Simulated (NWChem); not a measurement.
Energy and gradient calculation, with input and output: SiNH$_{4}$O

SiNH$_{4}$O, multiplicity 2, computed with TPSSh/pcseg-2, UKS (NWChem 7.3.0).

The geometry comes from this level: PBE0-D4/def2-TZVP.

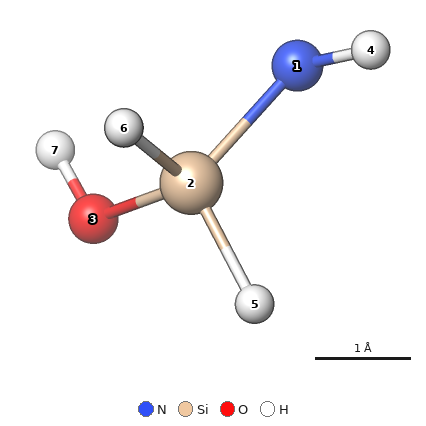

Fig. 1: The structure as given in the input (ball-and-stick view, seen at a tilt; atoms are numbered from 1 in the order of the input).

**Input file**
```
START mymol
memory 2200 mb

GEOMETRY units angstroms noautosym nocenter noautoz
  load mymol.xyz
END

BASIS "ao basis" spherical bse
  N library pcseg-2
  Si library pcseg-2
  O library pcseg-2
  H library pcseg-2
END

DFT
  xc xctpssh
  mult 2
  grid fine
  convergence energy 1e-08
  maxiter 100
  mulliken
  print low
END

TASK dft gradient
```

**File mymol.xyz**
```
7

N     -1.219700    -0.362600     0.666700
Si     0.116600     0.212100    -0.290000
O      1.398500    -0.795100    -0.146900
H     -2.101000     0.125500     0.496300
H     -0.184300     0.263000    -1.742100
H      0.414600     1.577200     0.236200
H      1.636600    -1.088000     0.734200
```

Launch command:
```bash
nwchem mymol.nw > mymol.out
```

**Output**
```
Northwest Computational Chemistry Package (NWChem) 7.3.0
             --------------------------------------------------------

           Job information
           ---------------

    nwchem branch   = 7.3.0
    use scalapack   = T
    input           = mymol.nw
    prefix          = mymol.
    data base       = ./mymol.db
    status          = startup
    nproc           =        1

           Memory information
           ------------------

    heap     =     72089598 doubles =      550.0 Mbytes
    stack    =     72089595 doubles =      550.0 Mbytes
    global   =    144179200 doubles =     1100.0 Mbytes (distinct from heap & stack)
    total    =    288358393 doubles =     2200.0 Mbytes
    verify   = yes
    hardfail = no

           Directory information
           ---------------------

  0 permanent = .
  0 scratch   = .

                                NWChem Input Module
                                -------------------

 Scaling coordinates for geometry "geometry" by  1.889725989
 (inverse scale =  0.529177249)

                             Geometry "geometry" -> ""
                             -------------------------

 Output coordinates in angstroms (scale by  1.889725989 to convert to a.u.)

  No.       Tag          Charge          X              Y              Z
 ---- ---------------- ---------- -------------- -------------- --------------
    1 N                    7.0000    -1.21970000    -0.36260000     0.66670000
    2 Si                  14.0000     0.11660000     0.21210000    -0.29000000
    3 O                    8.0000     1.39850000    -0.79510000    -0.14690000
    4 H                    1.0000    -2.10100000     0.12550000     0.49630000
    5 H                    1.0000    -0.18430000     0.26300000    -1.74210000
    6 H                    1.0000     0.41460000     1.57720000     0.23620000
    7 H                    1.0000     1.63660000    -1.08800000     0.73420000

      Atomic Mass
      -----------

      N                 14.003070
      Si                27.976930
      O                 15.994910
      H                  1.007825

 Effective nuclear repulsion energy (a.u.)     110.7228314642

            Nuclear Dipole moment (a.u.)
            ----------------------------
        X                 Y               Z
 ---------------- ---------------- ----------------
     7.6503666922    -9.5467067217    -1.5943618166

            XYZ format geometry
            -------------------
     7
 geometry
 N                    -1.21970000    -0.36260000     0.66670000
 Si                    0.11660000     0.21210000    -0.29000000
 O                     1.39850000    -0.79510000    -0.14690000
 H                    -2.10100000     0.12550000     0.49630000
 H                    -0.18430000     0.26300000    -1.74210000
 H                     0.41460000     1.57720000     0.23620000
 H                     1.63660000    -1.08800000     0.73420000

 ==============================================================================
                                internuclear distances
 ------------------------------------------------------------------------------
       center one      |      center two      | atomic units |  angstroms
 ------------------------------------------------------------------------------
    2 Si               |   1 N                |     3.29011  |     1.74105
    3 O                |   2 Si               |     3.09257  |     1.63652
    4 H                |   1 N                |     1.93082  |     1.02175
    5 H                |   2 Si               |     2.80402  |     1.48382
    6 H                |   2 Si               |     2.82145  |     1.49305
    7 H                |   3 O                |     1.81140  |     0.95855
 ------------------------------------------------------------------------------
                         number of included internuclear distances:          6
 ==============================================================================

 ==============================================================================
                                 internuclear angles
 ------------------------------------------------------------------------------
        center 1       |       center 2       |       center 3       |  degrees
 ------------------------------------------------------------------------------
    2 Si               |   1 N                |   4 H                |   114.37
    1 N                |   2 Si               |   3 O                |   110.49
    1 N                |   2 Si               |   5 H                |   113.17
    1 N                |   2 Si               |   6 H                |   105.15
    3 O                |   2 Si               |   5 H                |   105.40
    3 O                |   2 Si               |   6 H                |   112.06
    5 H                |   2 Si               |   6 H                |   110.73
    2 Si               |   3 O                |   7 H                |   117.58
 ------------------------------------------------------------------------------
                            number of included internuclear angles:          8
 ==============================================================================

                      Basis "ao basis" -> "" (spherical)
                      -----
  [basis functions not shown]

 Summary of "ao basis" -> "" (spherical)
 ------------------------------------------------------------------------------
       Tag                 Description            Shells   Functions and Types
 ---------------- ------------------------------  ------  ---------------------
 N                          pcseg-2                 10       30   4s3p2d1f
 Si                         pcseg-2                 12       34   5s4p2d1f
 O                          pcseg-2                 10       30   4s3p2d1f
 H                          pcseg-2                  6       14   3s2p1d

                                 NWChem DFT Module
                                 -----------------

  Caching 1-el integrals
   Time after variat. SCF:      0.9

     ---------------------------------------------
      Total Density - Mulliken Population Analysis
     ---------------------------------------------

    Atom       Charge   Shell Charges
 -----------   ------   -------------------------------------------------------
    1 N    7     7.70   2.00  0.64  0.82  0.22  1.51  1.83  0.67  0.00  0.01  0.00
    2 Si  14    12.90   2.00  0.47  1.52  0.72  0.42  5.92  0.48  1.00  0.13  0.01  0.21  0.02
    3 O    8     8.81   2.00  0.63  0.86  0.23  2.16  2.28  0.63  0.00  0.01  0.00
    4 H    1     0.79   0.36  0.33  0.03  0.01  0.06  0.01
    5 H    1     1.08   0.35  0.56  0.15  0.00  0.01  0.00
    6 H    1     1.06   0.35  0.55  0.15  0.00  0.01  0.00
    7 H    1     0.65   0.32  0.23  0.02  0.02  0.06  0.01

     --------------------------------------------
      Spin Density - Mulliken Population Analysis
     --------------------------------------------

    Atom       Charge   Shell Charges
 -----------   ------   -------------------------------------------------------
    1 N    7     0.73   0.00  0.00  0.00 -0.00  0.27  0.32  0.13  0.00  0.00  0.00
    2 Si  14     0.05   0.00  0.00 -0.00  0.00  0.00  0.00  0.00  0.01 -0.00  0.00  0.03  0.00
    3 O    8     0.00   0.00  0.00  0.00  0.00  0.00  0.00  0.00  0.00 -0.00  0.00
    4 H    1     0.01   0.00 -0.00  0.00  0.00  0.01  0.00
    5 H    1     0.09   0.03  0.05  0.01  0.00  0.00  0.00
    6 H    1     0.12   0.04  0.06  0.02  0.00  0.00  0.00
    7 H    1     0.00   0.00  0.00 -0.00  0.00  0.00  0.00
   Time prior to 1st pass:      0.9

           Memory utilization after 1st SCF pass:
           Heap Space remaining (MW):       36.80            36804342
          Stack Space remaining (MW):       72.09            72088148

   convergence    iter        energy       DeltaE   RMS-Dens  Diis-err    time
 ---------------- ----- ----------------- --------- --------- ---------  ------
 d= 0,ls=0.0,diis     1   -421.8767957515 -5.33D+02  3.34D-03  1.68D-01     7.5
                                                     3.48D-03  1.73D-01
 d= 0,ls=0.0,diis     2   -421.8204923224  5.63D-02  2.25D-03  3.48D-01    14.0
                                                     2.17D-03  3.25D-01
 d= 0,ls=0.0,diis     3   -421.9561454837 -1.36D-01  3.78D-04  1.04D-02    20.6
                                                     3.25D-04  1.06D-02
 d= 0,ls=0.0,diis     4   -421.9593749917 -3.23D-03  1.64D-04  1.01D-03    27.0
                                                     1.91D-04  1.21D-03
 d= 0,ls=0.0,diis     5   -421.9597779462 -4.03D-04  8.67D-05  5.41D-04    33.9
                                                     6.11D-05  3.40D-04
  Resetting Diis
 d= 0,ls=0.0,diis     6   -421.9599779323 -2.00D-04  1.49D-05  5.51D-06    40.7
                                                     1.97D-05  1.10D-05
 d= 0,ls=0.0,diis     7   -421.9599836481 -5.72D-06  9.62D-06  1.27D-06    47.6
                                                     5.59D-06  5.30D-07
 d= 0,ls=0.0,diis     8   -421.9599840474 -3.99D-07  3.32D-06  5.91D-07    54.4
                                                     4.22D-06  8.10D-07
 d= 0,ls=0.0,diis     9   -421.9599843888 -3.41D-07  1.97D-06  1.27D-07    61.3
                                                     1.46D-06  4.19D-08
 d= 0,ls=0.0,diis    10   -421.9599844453 -5.65D-08  9.80D-07  2.03D-08    68.2
                                                     1.74D-06  3.00D-08
 d= 0,ls=0.0,diis    11   -421.9599844746 -2.93D-08  2.17D-07  1.82D-09    75.0
                                                     5.31D-07  1.62D-09
 d= 0,ls=0.0,diis    12   -421.9599844781 -3.52D-09  2.39D-07  7.47D-10    81.9
                                                     7.44D-07  5.05D-10

         Total DFT energy =     -421.959984478127
      One electron energy =     -802.063215243198
           Coulomb energy =      307.378695184969
    Exchange-Corr. energy =      -37.998295884085
 Nuclear repulsion energy =      110.722831464187

 Numeric. integr. density =       33.000000448147

     Total iterative time =     81.0s

     ---------------------------------------------
      Total Density - Mulliken Population Analysis
     ---------------------------------------------

    Atom       Charge   Shell Charges
 -----------   ------   -------------------------------------------------------
    1 N    7     7.41   2.00  0.61  0.82  0.25  1.50  1.63  0.57  0.00  0.02  0.00
    2 Si  14    13.08   2.00  0.46  1.52  0.74  0.31  5.91  0.60  1.11  0.07  0.02  0.31  0.03
    3 O    8     8.52   2.00  0.61  0.84  0.29  2.03  2.04  0.69  0.00  0.01  0.00
    4 H    1     0.87   0.42  0.35  0.02  0.01  0.06  0.00
    5 H    1     1.16   0.40  0.62  0.12  0.00  0.02  0.00
    6 H    1     1.17   0.40  0.62  0.13  0.00  0.02  0.00
    7 H    1     0.78   0.41  0.26  0.01  0.02  0.08  0.01

     --------------------------------------------
      Spin Density - Mulliken Population Analysis
     --------------------------------------------

    Atom       Charge   Shell Charges
 -----------   ------   -------------------------------------------------------
    1 N    7     0.96   0.00  0.02  0.02  0.01  0.38  0.40  0.13 -0.00  0.00 -0.00
    2 Si  14    -0.03  -0.00 -0.00  0.00 -0.01 -0.01 -0.00 -0.01 -0.03 -0.01  0.00  0.03  0.00
    3 O    8    -0.00  -0.00 -0.00 -0.00  0.00 -0.00 -0.00  0.00 -0.00 -0.00  0.00
    4 H    1    -0.02  -0.01 -0.02 -0.00  0.00  0.01  0.00
    5 H    1     0.04   0.01  0.02  0.00 -0.00 -0.00 -0.00
    6 H    1     0.06   0.02  0.03  0.01 -0.00 -0.00 -0.00
    7 H    1    -0.00  -0.00  0.00 -0.00 -0.00 -0.00 -0.00

     -------------------------------------------
      Total Density - Lowdin Population Analysis
     -------------------------------------------

    Atom       Charge   Shell Charges
 -----------   ------   -------------------------------------------------------
    1 N    7     7.19   1.99  0.54  0.54  0.29  1.37  1.63  0.78  0.00  0.04  0.00
    2 Si  14    13.13   1.99  0.79  1.13  0.44  0.27  5.70  0.80  1.06  0.34  0.02  0.49  0.10
    3 O    8     8.14   1.99  0.55  0.55  0.30  1.86  1.97  0.88  0.00  0.03  0.00
    4 H    1     1.07   0.37  0.32  0.09  0.02  0.22  0.04
    5 H    1     1.18   0.39  0.53  0.21  0.00  0.05  0.00
    6 H    1     1.18   0.39  0.53  0.21  0.00  0.05  0.00
    7 H    1     1.10   0.35  0.27  0.07  0.04  0.29  0.08

     ------------------------------------------
      Spin Density - Lowdin Population Analysis
     ------------------------------------------

    Atom       Charge   Shell Charges
 -----------   ------   -------------------------------------------------------
    1 N    7     0.87   0.00  0.01  0.00 -0.00  0.36  0.36  0.13  0.00 -0.00 -0.00
    2 Si  14     0.02  -0.00 -0.00 -0.00 -0.00 -0.00 -0.00 -0.01 -0.01 -0.00  0.00  0.04  0.01
    3 O    8    -0.00  -0.00 -0.00 -0.00 -0.00 -0.00 -0.00  0.00 -0.00 -0.00  0.00
    4 H    1     0.04  -0.01 -0.01 -0.00  0.00  0.04  0.01
    5 H    1     0.03   0.01  0.01  0.00 -0.00 -0.00 -0.00
    6 H    1     0.04   0.02  0.02  0.00 -0.00 -0.00 -0.00
    7 H    1    -0.00  -0.00  0.00 -0.00 -0.00  0.00 -0.00

     --------------------------
     Expectation value of S2:
     --------------------------
      <S2> =      0.7541 (Exact =     0.7500)

                         DFT ENERGY GRADIENTS

    atom               coordinates                        gradient
                 x          y          z           x          y          z
   1 N      -2.304899  -0.685215   1.259880    0.000358   0.001123  -0.001384
   2 Si      0.220342   0.400811  -0.548021    0.000219  -0.004001   0.002929
   3 O       2.642782  -1.502521  -0.277601   -0.001299   0.000924   0.001803
   4 H      -3.970314   0.237161   0.937871    0.002156  -0.000522  -0.000130
   5 H      -0.348276   0.496998  -3.292092   -0.000622  -0.000046  -0.001642
   6 H       0.783480   2.980476   0.446353    0.000381   0.001418   0.000667
   7 H       3.092726  -2.056022   1.387437   -0.001194   0.001105  -0.002243

 Task  times  cpu:      109.3s     wall:      109.3s
 Total times  cpu:      109.4s     wall:      109.4s
```

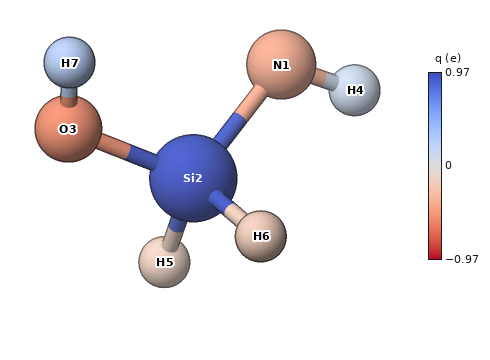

Fig. 2: Mulliken charges, as the colour of each atom (ball-and-stick view, seen at a tilt; atoms are numbered from 1 in the order of the input). By element: N −0.41, Si +0.92, O −0.52 and H −0.17 to +0.22 e.

**Key numbers**

- outcome: converged
- total energy: −421.959984 hartree
- largest force: 0.255 eV/Å
- ⟨S²⟩: 0.754
- hardware: 1 thread of Intel Xeon (Sapphire Rapids), 16 GiB of memory available, shared host
- wall time: 1.8 min
- peak memory: 0.14 GiB
